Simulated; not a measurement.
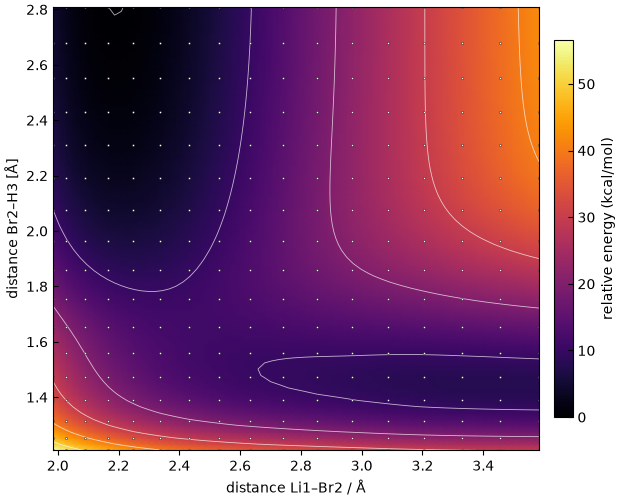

The system Li + BrH, spin multiplicity 2. 
- Coordinates scanned: (1) distance Li1–Br2; (2) distance Br2–H3.
- Nothing is relaxed (the angle Li1–Br2–H3 is fixed at 180 degrees).
- Grid: 17 × 17 points.
- Points are written as (first, second).
- Energies: kcal/mol, counted from the lowest grid point.
- These are results of UKS PBE0-D4/def2-SVPD, not measurements.

In the figure: a smooth colour map with a few white contour lines, dots at the grid points. Between grid points the surface is interpolated.

The lowest grid point is at (2.166 Å, 2.808 Å). It lies in a valley that leaves the map towards separated partners. Some other grid points that lie below all their computed neighbours, which need not make them true minima: (3.329 Å, 1.472 Å) (8.0 kcal/mol higher). The highest grid point, (1.984 Å, 1.208 Å), lies 56.5 kcal/mol above the lowest. On the interpolated surface the lowest path from the side where the first distance is long, about (3.54 Å, 1.43 Å), to the side where the second distance is long, about (2.19 Å, 2.81 Å), has its top at about (2.48 Å, 1.64 Å), about 3.5 kcal/mol above the start and 11 kcal/mol above the end.

The level of theory is changed to UKS PBE-D4/def2-TZVPD; with it change the reference geometry, relaxed at the new level.

Question: What will the new map look like?

Answer: The lowest place stays at (2.166 Å, 2.808 Å). The span from the lowest to the highest grid point shrinks from 56.5 to 51.6 kcal/mol.

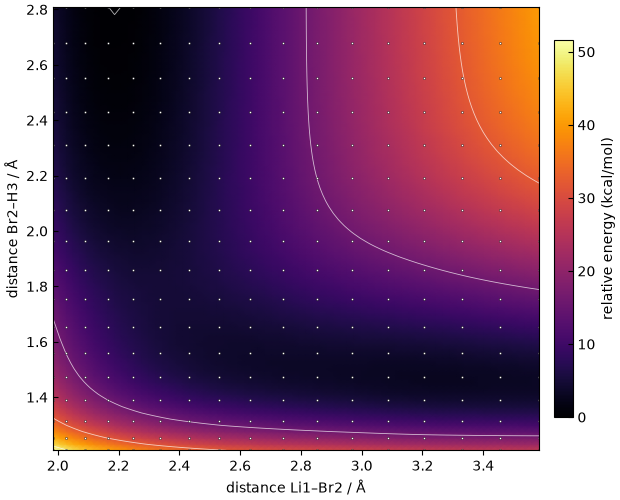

The map after the change, on a colour scale of its own. Drawn: a smooth colour map with a few white contour lines, dots at the grid points. Between grid points the surface is interpolated.

Cost: of two timed runs behind this (inputs of 3 atoms), the shorter took 11 min of wall time and the longer 20 min, on one thread of Arm Neoverse V2 or Intel Xeon 6975P-C (Granite Rapids). Launch command: `dft run input.yaml --threads 1 --pin off --max-ram 2560MiB --backend cpu --events-out ev --progress --plain --runs-dir out`. The hosts were shared, so the times are rough. The program was a development build.
